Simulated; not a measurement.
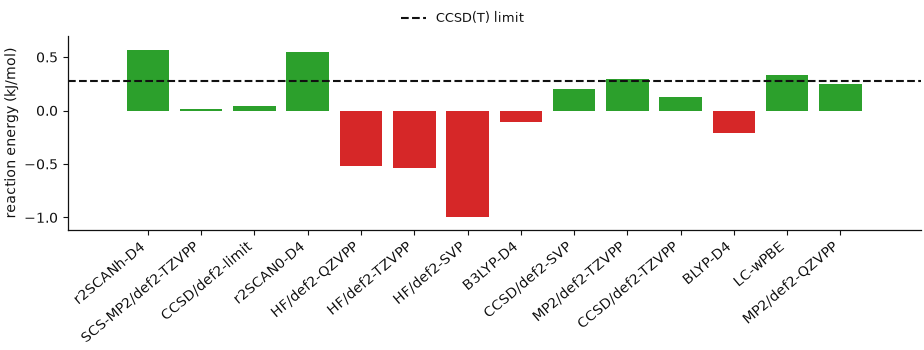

Electronic reaction energy of Si₂H₅O₂F (O[SiH2]O[SiH2]F) + SiH₃OF (O[SiH2]F) → Si₂H₄OF₂ (F[SiH2]O[SiH2]F) + SiH₄O₂ (O[SiH2]O) (SMILES in brackets) at several levels (functionals in def2-TZVPP unless a basis is named), isolated molecules at PBE0-D4 triple-zeta geometries, minima by their frequencies, no zero-point or thermal terms. The line is frozen-core CCSD(T) at the basis limit (MP2 extrapolated from triple and quadruple zeta, plus CCSD(T) less MP2 in a smaller set). No dispersion term is added to LC-wPBE. The distance of SCS-MP2/def2-TZVPP, HF/def2-SVP, CCSD/def2-SVP, MP2/def2-TZVPP, CCSD/def2-TZVPP and MP2/def2-QZVPP to the limit includes basis error.

### Which level comes closest to the line (CCSD(T) limit), and which misses most?

Closest MP2/def2-TZVPP (0.3 kJ/mol), MP2/def2-QZVPP (0.3 kJ/mol) and LC-wPBE (0.3 kJ/mol), against 0.3 kJ/mol; farthest HF/def2-SVP (−1.0 kJ/mol).

### What range do the values span, the line included?

From −1.0 kJ/mol (HF/def2-SVP) to 0.6 kJ/mol (r2SCANh-D4).

Caveats: one conformer of each flexible molecule.
